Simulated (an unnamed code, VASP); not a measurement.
# BiAs in two plane-wave programs

Wanted: the spread between two codes on one cell, functional and k mesh. The cell is invented: As first built, before any earlier steps moved the atoms (in the runner's words): it takes the ScAs structure with some of its atoms replaced by other elements, volume scaled by an estimate. It may not be a known or stable phase. The cell is taken from a series of VASP runs on this material, whose earlier steps may have relaxed, scaled or displaced it; both programs get it as it stands. Valence electrons are named where the data sets of a main pair hold unlike numbers.

Program: the unnamed code. Level of theory: plane waves, with VASP 6.6.1 beside it; single point at PBEsol, band structure at PBEsol, spin-orbit coupling and band structure at r2SCAN. Results are calculated unless marked as measured.

**1. The structure**

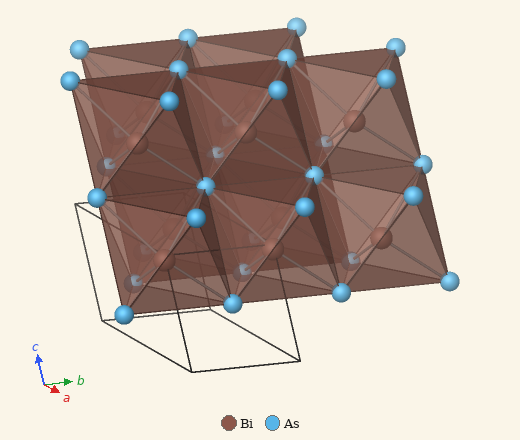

Start, viewed slightly off an axis; bismuth brown, arsenic blue. 1×2×2 cells are drawn. This picture shows the conventional cell, with its axes. Some periodic images of atoms are drawn too.

Structure file:

```xyz
2
Lattice="3.6108 -2.0948 -0.0105 3.6108 2.0948 -0.0105 -2.3671 0.0000 3.6115" Properties=species:S:1:pos:R:3 pbc="T T T"
Bi    0.0228    0.0000    0.1818
As    2.4251    0.0000    1.6282
```

**2. VASP: single point, PBEsol**

A single point gives forces, pressure and levels at one fixed geometry, so differences don't come from the geometry; what else differs is listed under the comparison.

Lines of VASP's logs that name or quote its potential files are left out.

Contents of INCAR:

```
SYSTEM = BiAs
PREC = Accurate
ENCUT = 400
EDIFF = 1E-06
NELM = 100
ISMEAR = -5
SIGMA = 0.05
LREAL = .FALSE.
ALGO = Normal
GGA = PS
NBANDS = 22
LORBIT = 11
LWAVE = .FALSE.
LCHARG = .FALSE.
NEDOS = 2001
```

Contents of POSCAR:

```
BiAs
1.0
    3.6108198944     -2.0948310334     -0.0104633417
    3.6108198944      2.0948310334     -0.0104633417
   -2.3670572327      0.0000000000      3.6114949540
Bi As
1 1
Direct
    0.0196967185      0.0196967185      0.0504669934
    0.4845114095      0.4845114095      0.4536510066
```

Contents of KPOINTS:

```
Automatic mesh
0
Gamma
8 8 8
0 0 0
```

PAW data sets: Bi_d and As (PBE family, release 64).

Run with:

```console
$ mpirun -np 1 vasp_std
```

Numbers of over 12 decimals in the logs are rounded to 6 here.

What it wrote:

```text
[banner, memory and clock lines left out]
running    1 mpi-ranks, on    1 nodes
 distrk:  each k-point on    1 cores,    1 groups
 distr:  one band on    1 cores,    1 groups

 POSCAR found type information on POSCAR BiAs
 POSCAR found :  2 types and       2 ions
|                                                                             |
|               ----> ADVICE to this user running VASP <----                  |
|                                                                             |
|     You enforced a specific xc type in the INCAR file but a different       |
|     [... a line on the potential file left out ...]
|     I HOPE YOU KNOW WHAT YOU ARE DOING!                                     |
|                                                                             |

 LDA part: xc-table for (Slater+PW92), standard interpolation
 POSCAR, INCAR and KPOINTS ok, starting setup
 FFT: planning ... GRIDC
 FFT: planning ... GRID_SOFT
 FFT: planning ... GRID
 WAVECAR not read
 entering main loop
       N       E                     dE             d eps       ncg     rms          rms(c)
DAV:   1     0.148788972919E+03    0.14879E+03   -0.80013E+03  6714   0.822E+02
DAV:   2     0.220864628264E+01   -0.14658E+03   -0.14058E+03  6972   0.263E+02
DAV:   3    -0.934300145325E+01   -0.11552E+02   -0.11482E+02  8024   0.734E+01
DAV:   4    -0.961083497239E+01   -0.26783E+00   -0.26771E+00  8002   0.118E+01
DAV:   5    -0.962033157882E+01   -0.94966E-02   -0.94962E-02  9116   0.214E+00    0.231E+00
DAV:   6    -0.946530121517E+01    0.15503E+00   -0.42296E-01 10694   0.313E+00    0.129E+00
DAV:   7    -0.946238657459E+01    0.29146E-02   -0.46216E-02  8196   0.823E-01    0.588E-01
DAV:   8    -0.946098685210E+01    0.13997E-02   -0.38482E-03  8620   0.381E-01    0.911E-02
DAV:   9    -0.946092798993E+01    0.58862E-04   -0.69440E-04  9274   0.141E-01    0.492E-02
DAV:  10    -0.946093384352E+01   -0.58536E-05   -0.76611E-05  8114   0.377E-02    0.237E-02
DAV:  11    -0.946093023516E+01    0.36084E-05   -0.15562E-05  9684   0.221E-02    0.477E-03
DAV:  12    -0.946093046416E+01   -0.22900E-06   -0.15848E-06  6724   0.646E-03
   1 F= -.94609305E+01 E0= -.94609305E+01  d E =0.000000E+00
|                                                                             |
|           W    W    AA    RRRRR   N    N  II  N    N   GGGG   !!!           |
|           W    W   A  A   R    R  NN   N  II  NN   N  G    G  !!!           |
|           W    W  A    A  R    R  N N  N  II  N N  N  G       !!!           |
|           W WW W  AAAAAA  RRRRR   N  N N  II  N  N N  G  GGG   !            |
|           WW  WW  A    A  R   R   N   NN  II  N   NN  G    G                |
|           W    W  A    A  R    R  N    N  II  N    N   GGGG   !!!           |
|                                                                             |
|     Tetrahedron method does not include variations of the Fermi             |
|     occupations, so forces and stress will be inaccurate. We suggest        |
|     using a different smearing scheme ISMEAR = 1 or 2 for metals in         |
|     relaxations.                                                            |
|                                                                             |
```

OUTCAR, selected parts (step 2):

```text
ion  position               nearest neighbor table
   1  0.020  0.020  0.050-   2 2.80   2 2.82   2 2.82   2 3.22   2 3.22   2 3.26
   2  0.485  0.485  0.454-   1 2.80   1 2.82   1 2.82   1 3.22   1 3.22   1 3.26

  LATTYP: Found a base centered monoclinic cell.
 ALAT       =     7.2216701091
 B/A-ratio  =     0.5801514059
 C/A-ratio  =     0.5979343650
 COS(beta)  =    -0.5505942325

 Subroutine GETGRP returns: Found  2 space group operations
 (whereof  2 operations were pure point group operations)

The static configuration has the point symmetry C_1h.

 Found    150 irreducible k-points:

   k-points           NKPTS =    150   k-points in BZ     NKDIM =    150   number of bands    NBANDS=     22

   dimension x,y,z NGX =    28 NGY =   28 NGZ =   28
   dimension x,y,z NGXF=    56 NGYF=   56 NGZF=   56

   ENCUT  =  400.0 eV  29.40 Ry    5.42 a.u.   6.81  6.81  7.04*2*pi/ulx,y,z

   NELECT =      20.0000    total number of electrons

 k-points in reciprocal lattice and weights: Automatic mesh
   0.00000000  0.00000000  0.00000000       0.002
   0.12500000  0.00000000  0.00000000       0.008
   0.25000000  0.00000000  0.00000000       0.008
   0.37500000  0.00000000 -0.00000000       0.008
   0.50000000  0.00000000  0.00000000       0.004
   0.12500000  0.12500000  0.00000000       0.004
   0.25000000  0.12500000 -0.00000000       0.008
   0.37500000  0.12500000  0.00000000       0.008
   0.50000000  0.12500000 -0.00000000       0.008
[...]
-0.37500000  0.37500000  0.50000000       0.004
   0.50000000  0.50000000  0.50000000       0.002

 average (electrostatic) potential at core
       1-104.6619       2 -48.2305

 E-fermi :   6.0708

 k-point     1 :       0.0000    0.0000    0.0000
  band No.  band energies     occupation
    ...
      6      -7.7159      2.00000
      7      -0.3144      2.00000
      8       4.4062      2.00000
      9       4.5727      2.00000
     10       4.6272      2.00000
     11       8.9502      0.00000
     12       9.5701      0.00000
     13       9.5979      0.00000
     14      12.2915      0.00000
     15      12.3144      0.00000
    ...

 k-point     2 :       0.1250    0.0000    0.0000
  band No.  band energies     occupation
    ...
      6      -7.5387      2.00000
      7      -0.8381      2.00000
      8       4.4547      2.00000
      9       4.5961      2.00000
     10       4.7182      2.00000
     11       8.5993      0.00000
     12       9.0158      0.00000
     13       9.1475      0.00000
     14      11.6348      0.00000
     15      12.2421      0.00000
    ...

 k-point     3 :       0.2500    0.0000    0.0000
  band No.  band energies     occupation
    ...
      6      -7.0147      2.00000
      7      -2.0626      2.00000
      8       4.4939      2.00000
      9       4.5677      2.00000
     10       5.0565      2.00051
     11       7.5811      0.00000
     12       8.0758      0.00000
     13       8.2445      0.00000
     14      11.8693      0.00000
     15      12.8021      0.00000
    ...

  Total        0.0850464      0.0042424     -0.0154958      0.0000000      0.0000000     -0.0167137
  in kB        2.4987347      0.1246450     -0.4552810      0.0000000      0.0000000     -0.4910617
  external PRESSURE =       0.7226995 kB  Pullay stress =       0.0000000 kB

  energy-cutoff  :      400.00
  volume of cell :       54.53
      direct lattice vectors                 reciprocal lattice vectors
     3.610819894 -2.094831033 -0.010463342     0.138736203 -0.238682735  0.090930913
     3.610819894  2.094831033 -0.010463342     0.138736203  0.238682735  0.090930913
    -2.367057233  0.000000000  3.611494954     0.000803902  0.000000000  0.277420541

 POSITION                                       TOTAL-FORCE (eV/Angst)
 -----------------------------------------------------------------------------------
      0.02278      0.00000      0.18185        -0.016705      0.000000     -0.066185
      2.42515      0.00000      1.62822         0.016705      0.000000      0.066185
 -----------------------------------------------------------------------------------
    total drift:                               -0.000041      0.000000     -0.000329

  FREE ENERGIE OF THE ION-ELECTRON SYSTEM (eV)
  ---------------------------------------------------
  free  energy   TOTEN  =        -9.4609304642 eV

  energy  without entropy=       -9.4609304642  energy(sigma->0) =       -9.46093046

 total charge
# of ion       s       p       d       tot
------------------------------------------
    1        1.553   1.249   9.943  12.746
    2        1.282   1.412   0.027   2.721
--------------------------------------------------
tot          2.836   2.662   9.970  15.467

[... 3 further parts left out ...]
```

With tetrahedra the forces and stress of a metal are not exact derivatives of the energy.

**3. The unnamed code: single point, PBEsol**

The unnamed code runs on its default PAW (the set named soft_2) files.

The same cell, functional, mesh and smearing now go to the unnamed code, which takes its cutoff from its data sets.

Contents of input.yaml:

```yaml
crystal:
  lattice:
    - [3.6108198944, -2.0948310334, -0.0104633417]
    - [3.6108198944, 2.0948310334, -0.0104633417]
    - [-2.3670572327, 0.0, 3.611494954]
  atoms:
    - { symbol: Bi, position: [0.0196967185, 0.0196967185, 0.0504669934] }
    - { symbol: As, position: [0.4845114095, 0.4845114095, 0.4536510066] }
hamiltonian:
  xc: pbesol
  pseudopotentials: { kind: paw }
kpoints:
  mp_grid: { grid: [8, 8, 8] }
scf:
  occupations: { method: tetrahedron }
output:
  forces: true
  stress: true
  write_density: true
  write_potential: true
  elf: true
  volumetric_format: npy
```

Run with:

```console
$ dft run input.yaml --threads 2 --pin off --max-ram 4608MiB --backend cpu --events-out ev --progress --plain --runs-dir out
```

What it wrote:

```text
Warning: output.forces, output.stress, relax.cell or npt_langevin: where a Kohn–Sham band that disperses or a degenerate level is filled in part under the method tetrahedron, the forces or the stress that this run publishes need not agree with its energy (scf.occupations.method in the input reference, under Limitations); prefer a smearing scheme for the forces or the stress
Engine: dft, aarch64-unknown-linux-gnu
Pseudopotentials: kind: paw
Pseudopotential: Bi, paw, valence charge 15, recommended cutoff 420 eV (normal), Bi.paw
Pseudopotential: As, paw, valence charge 15, recommended cutoff 420 eV (normal), As.paw
Functional definition: PBEsol
  exchange = pbesol_x
  correlation = pbesol_c
Crystal: 2 atoms, lattice volume = 54.531 Å³
Basis set: ecut = 420 eV, 1045 PW (Γ), exchange–correlation on 60×60×60 points (8 copies of the dense FFT grid, shifted against one another)
Bands: 19, of which v1, the nominal top of the filled ones, is band 15 counted from 1 (14 counted from 0)
Symmetry: 2 space group operations
Space group: Cm (ITA 8), of the structure as read, at distance tolerance 3.8e-5 Å
k-points: 150 of 512 (time reversal used)
Non-local potential: Bi, projectors of the file, l = 0: 2, l = 1: 2, l = 2: 2, l = 3: 2
Non-local potential: As, projectors of the file, l = 0: 2, l = 1: 2, l = 2: 3, l = 3: 1
PAW form: soft (Blöchl's): semilocal exchange-correlation on the pseudo side does not see the compensation charge
PAW frozen core: Bi, regenerated for the run's functional, and the local potential with it (the file was generated under x = pbe(κ = 0.804, μ = 0.219515), c = pbe(β = 0.066725))
PAW frozen core: As, regenerated for the run's functional, and the local potential with it (the file was generated under x = pbe(κ = 0.804, μ = 0.219515), c = pbe(β = 0.066725))
PAW one-centre angular grid: Bi, 590 points (default); XC on 64 Gauss nodes
PAW one-centre angular grid: As, 590 points (default); XC on 64 Gauss nodes
Initial density: superposition of atomic densities (neutral atoms: chi_scale 0, normalization atom), corrected by the library's trained network
Initial wavefunctions: pseudopotential atomic-orbital guess
Functional: x = pbesol(κ = 0.804, μ = 0.123457), c = pbesol(β = 0.046)
SCF iter   1: F=—  HF=-17055.077900 eV  |F-HF|=—  |Δ(HF+E_count)|=         —  Δρ=2.80e-3  dr2=8.81e-3  ethr=1.77e-3  ⟨swp⟩=6.5  Hψ=13552  notcnv=0
preconditioner: auto → Kerker (q_TF=auto, 2.470 Å⁻¹)  [metal: no gap  n_scr=14 (ndim 8)  ℏωp=15.9 eV  f_vac=0.002]
SCF iter   2: F=—  HF=-17055.075040 eV  |F-HF|=—  |Δ(HF+E_count)|=   2.86e-3  Δρ=1.44e-3  dr2=1.93e-3  ethr=2.94e-5  ⟨swp⟩=3.2  Hψ=6820  notcnv=0
SCF iter   3: F=—  HF=-17055.074599 eV  |F-HF|=—  |Δ(HF+E_count)|=   4.41e-4  Δρ=4.72e-4  dr2=2.15e-4  ethr=6.43e-6  ⟨swp⟩=3.0  Hψ=4940  notcnv=0
SCF iter   4: F=—  HF=-17055.074565 eV  |F-HF|=—  |Δ(HF+E_count)|=   3.43e-5  Δρ=2.03e-4  dr2=2.25e-5  ethr=7.16e-7  ⟨swp⟩=2.7  Hψ=4458  notcnv=0
SCF iter   5: F=—  HF=-17055.074567 eV  |F-HF|=—  |Δ(HF+E_count)|=   2.13e-6  Δρ=6.17e-5  dr2=2.39e-6  ethr=7.49e-8  ⟨swp⟩=2.3  Hψ=5673  notcnv=0
SCF iter   6: F=—  HF=-17055.074566 eV  |F-HF|=—  |Δ(HF+E_count)|=   9.60e-7  Δρ=2.80e-5  dr2=6.61e-7  ethr=7.97e-9  ⟨swp⟩=2.0  Hψ=5705  notcnv=0
SCF iter   7: F=-17055.074567 eV  HF=-17055.074567 eV  |F-HF|=7.03e-9  |Δ(HF+E_count)|=   2.96e-7  Δρ=7.26e-6  dr2=4.73e-8  ethr=3.33e-10  ⟨swp⟩=7.6  Hψ=19380  notcnv=0
SCF 1 converged in 7 iterations: F = -17055.074567 eV  dr2 = 4.73e-8
  greatest PAW one-centre occupation: 0.999 electrons in one spin orbital (limit 2), on the As atom at site 1 (counted from 0), in its partial waves of l = 2
SCF converged after 7 iterations
Stability not checked: this state was not tested for a lower state beside it, because cold or Methfessel-Paxton smearing, or corrected tetrahedra, fill the levels in a way that the test cannot read (fill_not_monotonic; see scf.lower_state_search)
Free energy (F): -17055.074567 eV
Harris-Foulkes:  -17055.074567 eV  (|F-HF|=7.03e-9)
Internal energy: -17055.074567 eV  (E = F + TS)
E sigma→0 (E₀):  -17055.074567 eV
Fermi energy:    10.345210 eV
--- Per-component energies (eV) ---
  E_band       = -329.750742
  E_kinetic    = 405.289195
  E_local      = -3222.554847  (includes V_loc(G=0)·N_el)
  E_nonlocal   = -106.005454
  E_hartree    = 1436.277188
  E_xc         = -229.210425
  E_vxc        = -223.642688  (∫ρ·V_xc dr)
  E_paw        = -12301.985893  (= ΣΔE_a)
  E_vpaw       = -55.394084  (= ΣTr[D̂ρ^β])
  E_aug_tail   = -0.000454  (compensation charges beyond the density's cutoff)
  E_ewald      = -3037.940059
  E_core_change = 1.056181  (= ΣΔE_core)
  E_smearing   = -0.000000  (= −TS)
  E_closure    = -0.000000  (closes the sum)
  Σ components = -17055.074567   (vs F -17055.074567, Δ=0.00e0)
--- Forces (eV/Å), atoms counted from 1 ---
  atom   1  Bi    -0.01576202     0.00000000    -0.04856755
  atom   2  As     0.01576120     0.00000000     0.04855249
  max |Σ_I F_I| component: 1.51e-5 eV/Å
--- Stress (GPa, compression-positive) ---
        0.197266       0.000000      -0.051030
        0.000000      -0.036762       0.000000
       -0.051030       0.000000      -0.068700
  P = ⅓ Tr σ = 0.0306 GPa (0.306 kbar)
--- Band table (eV; the first three rows and the last of 150) ---
  k-point 0: bands = [... 11 lower, 3.9562, 8.6770, 8.8447, 8.8993, 13.2313, 13.8453, 13.8725, 16.5706]
  k-point 1: bands = [... 11 lower, 3.4212, 8.8932, 8.9234, 8.9458, 12.8921, 13.3390, 13.3619, 16.0952]
  k-point 2: bands = [... 11 lower, 2.2473, 9.0478, 9.0610, 9.3231, 12.2199, 12.3432, 12.3851, 16.2003]
  k-point 149: bands = [... 11 lower, -0.2950, 8.8271, 8.8601, 10.1390, 10.2420, 11.0101, 11.4021, 18.7738]
```

It took 7.2 s on 2 threads of Arm Neoverse V2, shared host; peak memory 0.45 GiB; 14 s of CPU time.

The run ends at a pressure of 0.03 GPa, with forces up to 0.051 eV/Å.

**4. Differences**

Known differences besides the potentials themselves: the data sets hold 30 valence electrons in the unnamed code (on its default PAW (the set named soft_2) files) and 20 in VASP; the cutoff is 420 eV in the unnamed code and 400 eV in VASP; the unnamed code makes its cores anew for this functional, VASP keeps those of its PBE data sets; VASP leaves aspherical gradient terms in its spheres out (LASPH is not set), the unnamed code keeps them. Total energies have different zeros and are not compared.

The two programs side by side:

```
      quantity  unnamed  VASP  difference
pressure (GPa)    0.03  0.07       -0.04
```

Forces (eV/Å; atoms numbered as in POSCAR):

```
atom        unnamed x, y, z           VASP x, y, z
 Bi1  -0.016, 0.000, -0.049  -0.017, 0.000, -0.066
 As2    0.016, 0.000, 0.049    0.017, 0.000, 0.066
```

The forces differ by 10 meV/Å r.m.s., which is 25.9 % of the r.m.s. force of 0.039 eV/Å (both taken over all components). The unnamed code's pressure holds a Pulay correction of 0.03 GPa; VASP's holds none.

[end of part 1 of 2]

[Lines on the potential files, build, host, timing and source positions are cut from VASP's logs without a mark.]

[Logs are printed without paths, hosts, clocks, repeated set-up lines and the standing remarks that a program may print on its own settings, such as how far it seeks lower states.]

[Hosts, paths, dates, database ids (printed as entryN), source tags and the programs' standing remarks are cut or masked in the printed files.]
